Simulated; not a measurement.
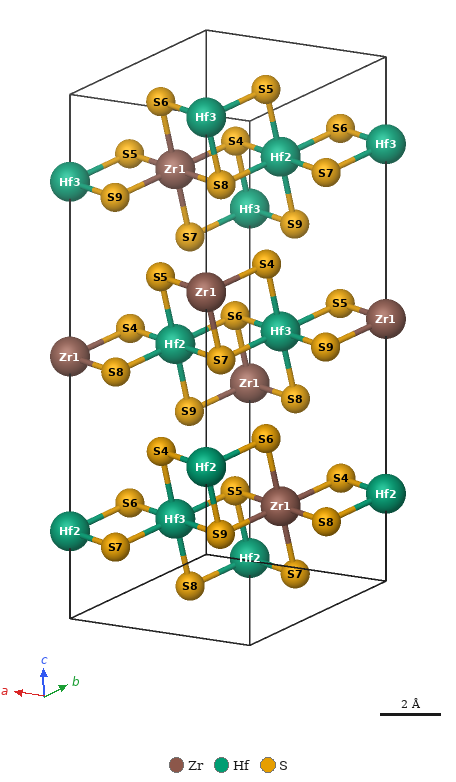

*The structure (ball-and-stick view of the cell 3 times as large as that of the calculation, set on its symmetry axes, seen at an oblique angle; atoms are numbered from 1 in the order of the input).*

Near neighbours in the crystal (not all of them lie inside the picture): Zr has 6 S at 2.57 Å; Hf has 6 S at 2.56 Å; S has 2 Hf at 2.56 Å and 1 Zr at 2.57 Å.

**Single-point calculation, with input and output: Hf2ZrS6**

System: Hf2ZrS6 (9 atoms in the cell).
Method: DFT PBE, scalar-relativistic, plane waves, PAW, no spin polarisation.

The structure was made by a generator, so it may or may not be a known phase. Figures and captions count atoms from 1; the log counts them from 0 in places.

**Log**
```
Warning: checkpoint.read: basis.xc_grid differs: saved 2, current 1 (points along each axis for each point of the dense box; where the key is left out runs that use forces, runs that use the stress, dielectric runs by a finite field, finite-displacement phonons, runs of phonons.displacement_patterns under a GGA or a meta-GGA, phonons by method: dfpt, dielectric runs by the response, runs on support functions, runs on PAW files under a meta-GGA or a hybrid on one, runs at kind: all_electron or under a hybrid on a GGA, runs under a text's formulas of a gradient, and runs on PAW files that evaluate rPW86 or Becke's exchange or LYP's correlation can take a finer level, which can go by the root key accuracy; a number is taken as typed: the saved number, typed, holds this deck to the state's level, where the deck is accepted there); the SCF iterates at this deck's level from the saved density; a trajectory continued from that state goes on on another energy surface; basis.xc_grid: 2, typed and accepted, keeps it on the saved one
Engine: dft, aarch64-unknown-linux-gnu
Pseudopotentials: kind: paw
Pseudopotential: Zr, paw, valence charge 12, recommended cutoff 420 eV (normal), Zr.paw
Pseudopotential: Hf, paw, valence charge 26, recommended cutoff 420 eV (normal), Hf.paw
Pseudopotential: S, paw, valence charge 6, recommended cutoff 420 eV (normal), S.paw
Functional definition: PBE
  parameter kappa = 0.804
  parameter beta = 0.06672455060314922
  exchange = pbe_x(kappa = kappa, mu = beta*pi^2/3)
  correlation = pbe_c(beta = beta)
Crystal: 9 atoms, lattice volume = 237.891 Å³
Basis set: ecut = 420 eV, 4631 PW (Γ)
Bands: 60, of which v1, the nominal top of the filled ones, is band 50 counted from 1 (49 counted from 0)
Symmetry: 6 space group operations
Space group: R-3 (ITA 148), of the structure as read, at distance tolerance 6.2e-5 Å
k-points: 40 of 216
Non-local potential: Zr, projectors of the file, l = 0: 3, l = 1: 2, l = 2: 2, l = 3: 2
Non-local potential: Hf, projectors of the file, l = 0: 3, l = 1: 2, l = 2: 2, l = 3: 3
Non-local potential: S, projectors of the file, l = 0: 2, l = 1: 2, l = 2: 2
PAW form: soft (Blöchl's): semilocal exchange-correlation on the pseudo side does not see the compensation charge
PAW one-centre angular grid: Zr, 590 points (default); XC on 64 Gauss nodes
PAW one-centre angular grid: Hf, 590 points (default); XC on 64 Gauss nodes
PAW one-centre angular grid: S, 110 points (default); XC on 64 Gauss nodes
Initial density: read from a saved state, or passed on in memory by an earlier SCF of this step, an earlier step, the calling program or the single point that the run made first
Initial wavefunctions: pseudopotential atomic-orbital guess
Functional: x = pbe(κ = 0.804, μ = 0.2195149727645171), c = pbe(β = 0.06672455060314922)
iter 1 solved again at ethr=8.67e-8 eV; its pass at ethr=3.10e-3 eV (dr2=8.67e-5 eV) is discarded
SCF iter   1: F=—  HF=-41053.076554 eV  |F-HF|=—  |Δ(HF+E_count)|=         —  Δρ=2.50e-6  dr2=2.28e-8  ethr=8.67e-8  ⟨swp⟩=4.0  Hψ=17083  notcnv=0
eigensolver tolerance schedule: the retry pair's looser diagonalisation over-reported the residual by 3805.10 of it (diagonalisation noise at 0.12 of the residual, at the tolerance the schedule requests for it); recorded, not acted on — ethr = c·dr2/N_el stays at c = 1.0e-1
preconditioner: auto → Resta (q_TF=auto, 2.361 Å⁻¹)  ε∞=5.1  [insulator: Δε(μ)=1.197 eV  Ē_g=10.385 eV  σ=0.020 eV  W_gap=1.00  n_scr=52 (ndim 8)  ℏωp=21.0 eV  f_vac=0.197  D(μ)=0.00/eV (n_scr^D=0)  ε∞_Penn≈5.1]
SCF iter   2: F=-41053.076554 eV  HF=-41053.076554 eV  |F-HF|=1.57e-8  |Δ(HF+E_count)|=   1.94e-8  Δρ=1.95e-6  dr2=1.47e-8  ethr=2.28e-11  ⟨swp⟩=6.8  Hψ=7659  notcnv=0
SCF 1 converged in 2 iterations: F = -41053.076554 eV  dr2 = 1.47e-8
  greatest PAW one-centre occupation: 0.999 electrons in one spin orbital (limit 2), on the Hf atom at site 2 (counted from 0), in its partial waves of l = 0
NSCF: frozen V_eff on 40 k-points
NSCF: frozen V_eff on 40 k-points
NSCF: frozen V_eff on 40 k-points
NSCF: frozen V_eff on 40 k-points
NSCF: frozen V_eff on 40 k-points
NSCF: frozen V_eff on 23 k-points
NSCF: frozen V_eff on 10 k-points
NSCF: frozen V_eff on 24 k-points
NSCF: frozen V_eff on 18 k-points
NSCF: frozen V_eff on 14 k-points
NSCF: frozen V_eff on 14 k-points
NSCF: frozen V_eff on 8 k-points
NSCF: frozen V_eff on 4 k-points
NSCF: frozen V_eff on 14 k-points
NSCF: frozen V_eff on 8 k-points
NSCF: frozen V_eff on 4 k-points
NSCF: frozen V_eff on 14 k-points
NSCF: frozen V_eff on 8 k-points
NSCF: frozen V_eff on 4 k-points
NSCF: frozen V_eff on 3 k-points
SCF converged after 2 iterations
Free energy (F): -41053.076554 eV
Harris-Foulkes:  -41053.076554 eV  (|F-HF|=1.57e-8)
Internal energy: -41053.076554 eV  (E = F + TS)
E sigma→0 (E₀):  -41053.076554 eV
Fermi energy:    6.641256 eV
--- Per-component energies (eV) ---
  E_band       = -822.082399
  E_kinetic    = 1811.691518
  E_local      = -21042.015320  (includes V_loc(G=0)·N_el)
  E_nonlocal   = -2239.547494
  E_hartree    = 9576.091103
  E_xc         = -1343.603505
  E_vxc        = -1246.487522  (∫ρ·V_xc dr)
  E_paw        = -20408.145970  (= ΣΔE_a)
  E_vpaw       = 2742.103518  (= ΣTr[D̂ρ^β])
  E_aug_tail   = 0.000031  (compensation charges beyond the density's cutoff)
  E_ewald      = -7407.546917
  E_smearing   = -0.000000  (= −TS)
  E_closure    = -0.000000  (closes the sum)
  Σ components = -41053.076554   (vs F -41053.076554, Δ=0.00e0)
--- Band table (eV; the first three rows and the last of 40) ---
  k-point 0: bands = ["-55.8713", "-55.8671", "-42.9072", "-24.5626", "-24.5626", "-24.5339", "-24.5078", "-24.4827", "-24.4827", "-20.9409", "-20.9409", "-20.9306", "-6.6158", "-5.9314", "-5.8895", "-5.8895", "-5.8420", "-5.8420", "-5.8320", "-5.8253", "-5.8196", "-5.8164", "-5.8164", "-5.8118", "-5.8118", "-5.8039", "-5.7998", "-5.2201", "-5.2201", "-5.1942", "-5.1942", "-5.1381", "1.9613", "2.3564", "2.6853", "2.6853", "2.7613", "2.7613", "2.8383", "3.4342", "3.4342", "4.2337", "4.2337", "4.2621", "4.2884", "4.2884", "4.4205", "5.5947", "6.0428", "6.0428", "7.9436", "7.9436", "8.3479", "8.8433", "8.8916", "9.3467", "9.3467", "9.6212", "9.6212", "11.2731"]
  k-point 1: bands = ["-55.8711", "-55.8673", "-42.9072", "-24.5649", "-24.5590", "-24.5323", "-24.5094", "-24.4862", "-24.4805", "-20.9414", "-20.9408", "-20.9306", "-6.5194", "-5.9323", "-5.8922", "-5.8853", "-5.8434", "-5.8341", "-5.8316", "-5.8255", "-5.8186", "-5.8166", "-5.8163", "-5.8119", "-5.8117", "-5.8047", "-5.8020", "-5.3517", "-5.2843", "-5.2010", "-5.1576", "-5.1089", "1.9859", "2.0802", "2.3796", "2.7328", "2.8086", "3.2018", "3.2644", "3.4653", "3.4938", "3.9781", "4.0253", "4.1533", "4.2018", "4.6632", "4.7129", "5.4370", "5.7074", "5.7744", "8.0864", "8.1208", "8.2637", "8.6307", "8.9210", "9.1699", "9.5362", "9.7240", "9.8599", "11.0160"]
  k-point 2: bands = ["-55.8704", "-55.8680", "-42.9072", "-24.5691", "-24.5497", "-24.5283", "-24.5133", "-24.4955", "-24.4764", "-20.9423", "-20.9404", "-20.9307", "-6.2652", "-5.9280", "-5.9073", "-5.8876", "-5.8444", "-5.8306", "-5.8262", "-5.8171", "-5.8168", "-5.8163", "-5.8118", "-5.8114", "-5.8068", "-5.8053", "-5.8020", "-5.5144", "-5.3892", "-5.3064", "-5.2045", "-5.0325", "1.6389", "2.3444", "2.5356", "2.7545", "2.9689", "2.9881", "3.5491", "3.5882", "3.7638", "3.8247", "3.9114", "4.1007", "4.4367", "4.5659", "4.9224", "5.1389", "5.1537", "5.7923", "7.6486", "8.1818", "8.3502", "8.5327", "8.9425", "9.3347", "9.8126", "9.8988", "10.0398", "10.8803"]
  k-point 39: bands = ["-55.8713", "-55.8671", "-42.9072", "-24.5626", "-24.5626", "-24.5339", "-24.5078", "-24.4827", "-24.4827", "-20.9409", "-20.9409", "-20.9306", "-6.5776", "-5.9396", "-5.8895", "-5.8895", "-5.8419", "-5.8419", "-5.8320", "-5.8253", "-5.8196", "-5.8164", "-5.8164", "-5.8119", "-5.8119", "-5.8039", "-5.7998", "-5.2196", "-5.2196", "-5.1975", "-5.1944", "-5.1944", "2.2794", "2.3281", "2.7062", "2.7062", "2.7797", "2.7797", "2.8232", "3.4390", "3.4390", "4.1904", "4.1904", "4.2523", "4.2523", "4.3195", "4.4789", "4.8795", "6.0244", "6.0244", "7.9392", "7.9392", "8.3884", "8.8130", "9.0642", "9.4059", "9.4059", "9.6933", "9.6933", "11.2433"]
```

The run was set up as follows.

**Input**
```yaml
crystal:
  lattice:
    - [3.172136157, 1.8314336661, 6.8246966552]
    - [-3.172136157, 1.8314336661, 6.8246966552]
    - [0.0, -3.6628673264, 6.8246966568]
  atoms:
    - { symbol: Zr, position: [0.5, 0.5, 0.5] }
    - { symbol: Hf, position: [0.8333331293, 0.8333331293, 0.8333331293] }
    - { symbol: Hf, position: [0.1666668707, 0.1666668707, 0.1666668707] }
    - { symbol: S, position: [0.4293185737, 0.0936505944, 0.7649887417] }
    - { symbol: S, position: [0.0936505944, 0.7649887417, 0.4293185737] }
    - { symbol: S, position: [0.7649887417, 0.4293185737, 0.0936505944] }
    - { symbol: S, position: [0.2350112583, 0.5706814263, 0.9063494056] }
    - { symbol: S, position: [0.9063494056, 0.2350112583, 0.5706814263] }
    - { symbol: S, position: [0.5706814263, 0.9063494056, 0.2350112583] }
basis:
  ecutwfc: 420
kpoints:
  mp_grid: { grid: [6, 6, 6] }
  band_path: { path: [VBM, CBM], npoints: 2 }
hamiltonian:
  xc: pbe
scf:
  occupations: { method: gaussian, width: 0.02 }
output:
  forces: false
  stress: false
  eigenvalues: true
checkpoint:
  read: start.run
  write: ck
  compress: false
  write_wavefunctions: false
  write_every: 100000
```

Launch command:
```bash
dft run input.yaml --threads 1 --pin off --max-ram 2560MiB --backend cpu --events-out ev --progress --plain --runs-dir out
```

**Key numbers**

- outcome: converged
- space group (tolerance 0.01 Å): R-3 (148)
- electrons treated: 100
- free energy: −41053.0766 eV
- Fermi energy: 6.641 eV
- gap on the k-point mesh: 1.20 eV
- gap on the band path: 1.20 eV
- hardware: 1 thread of Arm Neoverse V2, 24 GiB of memory available, shared host
- wall time: 2.1 min
- peak memory: 0.7 GiB

**Notes**

Spin–orbit coupling is left out, which matters for Hf.
